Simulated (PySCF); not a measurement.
Run report: C6H5ClO, NMR shielding calculation

System: C6H5ClO, SMILES Oc1ccccc1Cl.
Method: GIAO KT2/pcSseg-1 NMR shielding, non-relativistic, gas phase (PySCF 2.14.0).

The geometry comes from this level: GFN2-xTB, MD frame at 9600 fs, 300 K. Figures and captions count atoms from 1; the log counts them from 0 in places.

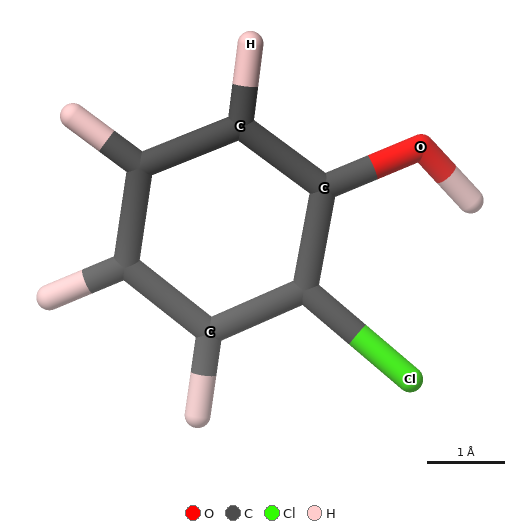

Fig. 1: The input geometry (stick view, seen on its broad side).

Input
```
{"job": {"kind": "nmr", "xc": "KT2", "basis": "pcSseg-1", "pop": false}, "charge": 0, "multiplicity": 1}
O     -5.654980    -3.816730    -0.670322
C     -4.438307    -3.576402    -1.299742
C     -3.929120    -4.449165    -2.231099
C     -2.832024    -4.076549    -3.040015
C     -2.281570    -2.846195    -2.921637
C     -2.708567    -1.982971    -1.903271
C     -3.747562    -2.407021    -1.114598
Cl    -4.155101    -1.347518     0.296674
H     -5.985043    -2.986943    -0.189600
H     -4.443497    -5.389181    -2.430147
H     -2.517140    -4.686832    -3.898157
H     -1.511063    -2.470313    -3.621531
H     -2.211822    -0.988975    -1.758469
```

The first line tells a small driver script what to run in PySCF; the rest is the geometry in Å.

Hardware: 1 CPU thread, shared host.

Launch command:
```bash
OMP_NUM_THREADS=1 python <driver script> task.json out
```

Output
```
coarse grid: 12328 points
cycle   1  E = -775.5059501507  dE =  1.210e+00  |g| = 7.540e-01  |ddm| = 3.782e+00
cycle   2  E = -775.1963061441  dE =  3.096e-01  |g| = 1.419e+00  |ddm| = 2.589e+00
cycle   3  E = -775.6043900979  dE = -4.081e-01  |g| = 2.613e-01  |ddm| = 2.115e+00
cycle   4  E = -775.6206466417  dE = -1.626e-02  |g| = 7.377e-02  |ddm| = 4.091e-01
cycle   5  E = -775.6216412093  dE = -9.946e-04  |g| = 4.248e-02  |ddm| = 1.366e-01
cycle   6  E = -775.6220723108  dE = -4.311e-04  |g| = 1.301e-02  |ddm| = 5.495e-02
cycle   7  E = -775.6221181014  dE = -4.579e-05  |g| = 4.443e-03  |ddm| = 1.817e-02
cycle   8  E = -775.6221235863  dE = -5.485e-06  |g| = 6.163e-04  |ddm| = 5.433e-03
final grid: 117064 points
cycle   9  E = -775.6680008844  dE = -2.071e-04  |g| = 2.370e-02  |ddm| = 1.141e-01
cycle  10  E = -775.6677789648  dE =  2.219e-04  |g| = 3.602e-02  |ddm| = 6.346e-02
cycle  11  E = -775.6680979921  dE = -3.190e-04  |g| = 6.134e-03  |ddm| = 5.053e-02
cycle  12  E = -775.6681049410  dE = -6.949e-06  |g| = 3.396e-03  |ddm| = 1.063e-02
cycle  13  E = -775.6681084091  dE = -3.468e-06  |g| = 2.625e-04  |ddm| = 4.101e-03
cycle  14  E = -775.6681084248  dE = -1.575e-08  |g| = 1.280e-04  |ddm| = 4.495e-04
cycle  15  E = -775.6681084286  dE = -3.768e-09  |g| = 2.792e-05  |ddm| = 1.528e-04
cycle  16  E = -775.6681084287  dE = -1.130e-10  |g| = 1.585e-05  |ddm| = 4.761e-05
```

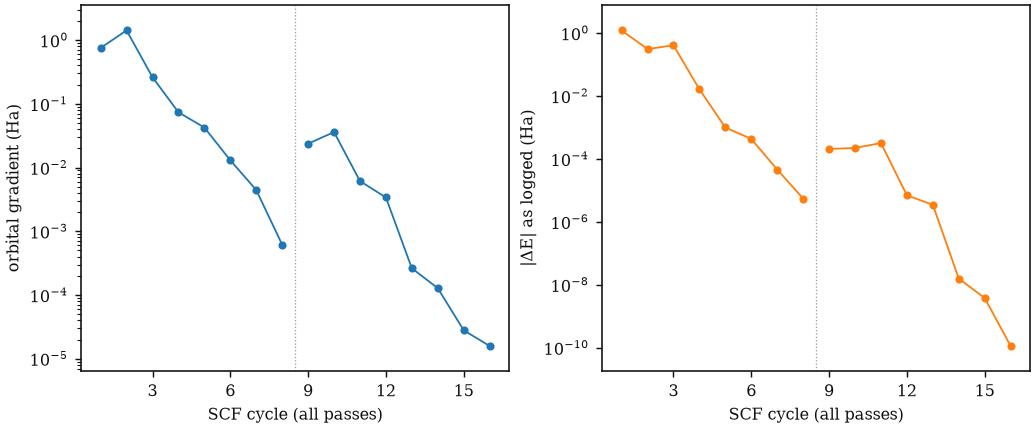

Fig. 2: Convergence of the self-consistent field: orbital gradient and size of the energy change against the SCF cycle. The dotted line marks the change from a coarse to the final integration grid. The first 8 cycles use a coarse grid, the final grid takes over at cycle 9, and the field converges after 16 cycles in all.

```
converged SCF energy = -775.6681084287

GIAO shielding tensors (ppm)
atom      isotropic    diamagn.    paramagn.     s11        s22        s33       span
  0 O      181.227     371.499    -190.273    140.544    198.867    204.269     63.725
  1 C       37.531     257.251    -219.719    -25.035     22.146    115.483    140.518
  2 C       74.310     252.535    -178.226      0.374     57.491    165.064    164.690
  3 C       62.741     254.070    -191.330    -32.933     54.443    166.711    199.644
  4 C       65.524     253.932    -188.409    -28.445     61.731    163.284    191.729
  5 C       57.519     253.178    -195.659    -29.682     60.709    141.529    171.211
  6 C       58.087     267.233    -209.146     -1.257     76.132     99.385    100.643
  7 Cl     723.578    1155.671    -432.093    528.390    636.573   1005.772    477.382
  8 H       25.216      32.998      -7.782     16.336     27.862     31.450     15.114
  9 H       24.462      20.855       3.606     20.593     25.615     27.177      6.583
 10 H       24.201      26.590      -2.388     20.614     25.800     26.190      5.575
 11 H       24.472      33.347      -8.875     20.895     25.674     26.846      5.951
 12 H       23.598      34.048     -10.450     18.992     23.907     27.895      8.903
```

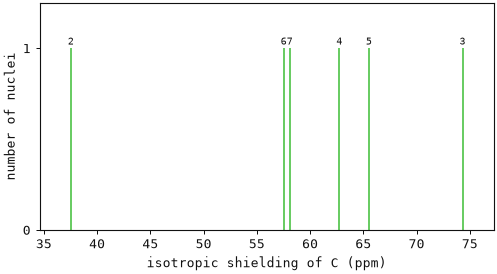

Fig. 3: Isotropic shieldings of the carbon nuclei in this fixed geometry, labelled by atom number; shielding grows to the right, so chemical shift grows to the left. The least shielded is C2 (37.5 ppm), the most shielded C3 (74.3 ppm).

Results in brief

```json
{"quantity": "outcome", "value": "converged"}
{"quantity": "total energy", "value": "−775.668108 hartree"}
{"quantity": "HOMO", "value": "−5.96 eV"}
{"quantity": "LUMO", "value": "−1.59 eV"}
{"quantity": "dipole moment", "value": "1.30 D"}
{"quantity": "isotropic shielding, O", "value": "181.2 ppm"}
{"quantity": "isotropic shielding, C", "value": "37.5 to 74.3 ppm"}
{"quantity": "isotropic shielding, Cl", "value": "723.6 ppm"}
{"quantity": "isotropic shielding, H", "value": "23.6 to 25.2 ppm"}
{"quantity": "wall time", "value": "29 s"}
{"quantity": "peak memory", "value": "0.65 GiB"}
```

Hardware used: one thread of AMD EPYC 7B13. The machine was shared with other jobs.
